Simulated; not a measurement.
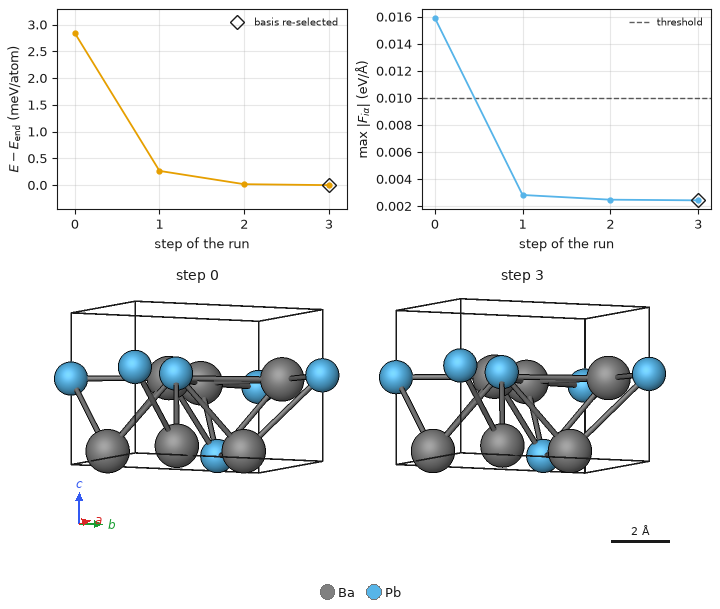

First and last geometry of a relaxation of solid Ba2Pb (built on the K2O-143 type type), with the history of the run. The picture is a ball-and-stick view of the cell of the calculation, reduced to other axes, seen from a free direction. Lengths and directions refer to the drawn axes.

Computed with an electronic-structure code, DFT, r2SCAN+rVV10, plane waves, PAW.

The input:
```yaml
crystal:
  lattice:
    - [5.3260845819, -0.0003084514, 2.26702e-05]
    - [0.0005069747, 9.1621811657, 0.0056453047]
    - [0.0003016898, 4.5755429831, 7.9376327323]
  atoms:
    - { symbol: Ba, position: [0.0672751645, 0.3347679628, 0.7481868399] }
    - { symbol: Ba, position: [0.567297468, 0.0763488936, 0.5915025675] }
    - { symbol: Ba, position: [0.5673018463, 0.5931087217, 0.3330944376] }
    - { symbol: Ba, position: [0.0672656947, 0.9196351879, 0.3331199098] }
    - { symbol: Ba, position: [0.5673023901, 0.3347328614, 0.0747491753] }
    - { symbol: Ba, position: [0.0672572398, 0.7498119053, 0.9180209935] }
    - { symbol: Pb, position: [0.5671425592, 0.668059874, 0.6664578256] }
    - { symbol: Pb, position: [0.0672994452, 0.3347368945, 0.3331231252] }
    - { symbol: Pb, position: [0.5670122022, 0.0014007088, -0.0002088944] }
kpoints:
  mp_grid: { grid: [4, 4, 4] }
hamiltonian:
  xc: r2scan
  dispersion: rvv10
scf:
  occupations: { method: fermi_dirac, width: 0.03 }
relax:
  f_tol: 0.01
  cell: {}
  max_steps: 120
```

Command:
```bash
dft run input.yaml --threads 4 --pin off --max-ram 4608MiB --backend cpu --events-out ev --progress --plain --runs-dir out
```

Question: Read the history and describe the run.

Answer: It converged. The energy falls by 2.8 meV per atom in 2 accepted moves (3 points after the start). The largest force component goes from 0.016 to 0.0024 eV/Å. Pressure: 0.69 GPa at the start and 0.00 GPa at the end. At 1 point the geometry stayed and the basis and grid were re-selected for the new cell (energy shift of less than 0.05 meV per atom at most each time). The largest moves relative to the cell, 0.004 Å, are those of Ba1, Ba4 and Ba6. Ba6 goes along [−1 −1 0]. Pb stays in place. Cell: a = b 9.162 → 9.223 Å (+0.7 %), c 5.326 → 5.410 Å (+1.6 %). Volume +2.9 %. Some distances before and after: Ba1–Pb7 3.833 → 3.875 Å, Ba2–Pb8 3.563 → 3.605 Å, Ba1–Ba5 4.005 → 4.045 Å, Ba1–Pb8 3.803 → 3.833 Å. The space group stays P-62m (No. 189). Cost: 4.9 min on 4 threads of Arm Neoverse V1, on a shared host, peak memory 2.2 GiB.

```
step  E − E(0), meV/atom  largest force component, eV/Å  pressure, GPa  volume, Å³/atom                      note
   0                0.00                         0.0159           0.69           43.023                          
   1               -2.58                         0.0028           0.17           43.957                          
   2               -2.82                         0.0025           0.00           44.285                          
   3               -2.84                         0.0024           0.00           44.285  same geometry, new basis
```
